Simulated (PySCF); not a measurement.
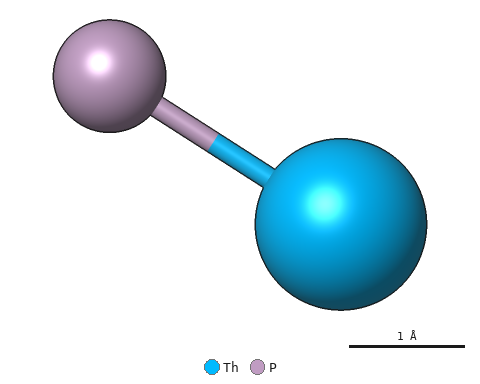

A diatomic species, drawn at its r2SCAN/ANO-RCC-VDZP (UKS) bond length. State: neutral, doublet. Singly occupied orbitals: σ↑. Program: PySCF 2.14.0; spin-free X2C-1e, Gaussian nucleus.

Give the equilibrium distance, the harmonic wavenumber and the dissociation energy to ground-configuration atoms with MP2/ANO-RCC-VDZP (ROHF); PBE/ANO-RCC-VDZP (UKS); PBE0/ANO-RCC-VDZP (UKS); PBEsol/ANO-RCC-VDZP (UKS); SCS-MP2/ANO-RCC-VDZP (ROHF); r2SCAN/ANO-RCC-VDZP (UKS); revPBE/ANO-RCC-VDZP (UKS).

The species is ThP.

```csv
level,r_e (Å),ω_e (cm⁻¹),D_e (eV)
MP2/ANO-RCC-VDZP (ROHF),2.426,427,4.12
PBE/ANO-RCC-VDZP (UKS),2.419,449,4.66
PBE0/ANO-RCC-VDZP (UKS),2.391,476,4.30
PBEsol/ANO-RCC-VDZP (UKS),2.407,456,5.03
SCS-MP2/ANO-RCC-VDZP (ROHF),2.428,430,3.87
r2SCAN/ANO-RCC-VDZP (UKS),2.403,467,4.25
revPBE/ANO-RCC-VDZP (UKS),2.423,447,4.43
```
